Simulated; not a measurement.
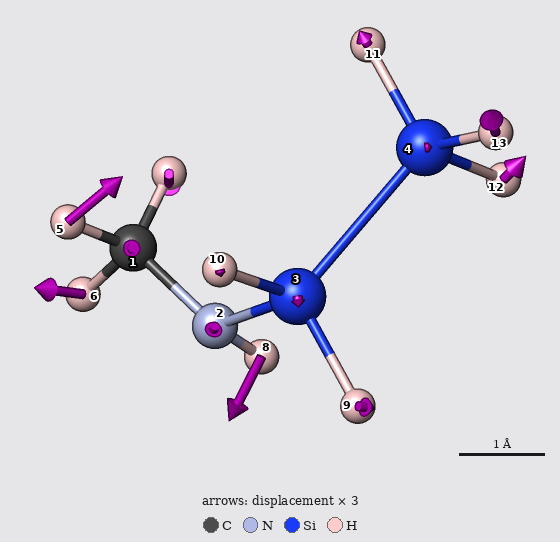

A relaxation of CH9NSi2 (coarse preliminary run). The starting structure is drawn; purple arrows show the displacements, 3 times their true length. The two geometries are superimposed by the best rigid fit.

The picture is a ball-and-stick view, seen at a tilt.

The start comes from a force field.

The calculation used RKS PBE-D4/def2-SVP. Settings: force threshold 0.03 eV/Å; at most 200 steps.

**Which element moves most?**

Hydrogen: up to 0.30 Å, against 0.08 Å for carbon.

**What happened in the run?**

After 7 accepted moves (9 points after the start) the energy has fallen by 12.8 kcal/mol. Largest force component: 2.8 eV/Å at the start, 0.027 eV/Å at the end. The line search rejected the trial steps at points 3, 6 of the run, counted from 0. The forces were under the threshold at step 7 (counted from 0), but the run went on from there. The largest moves after the best rigid fit, 0.30 Å, are those of H atoms. Largest moves by element: H 0.30 Å, C 0.08 Å, N 0.08 Å, Si 0.05 Å. Near-neighbour distances that change, for instance: H–Si 1.397 → 1.509 Å, N–Si 1.682 → 1.752 Å, H–Si 1.441 → 1.509 Å, C–H 1.173 → 1.112 Å. Among the angles between lasting bonds that change: Si–N–H 109.3° → 115.8°, N–C–H 115.6° → 109.6°, H–Si–H 113.0° → 107.9°. The run took of the order of 23 core-seconds on a shared host.
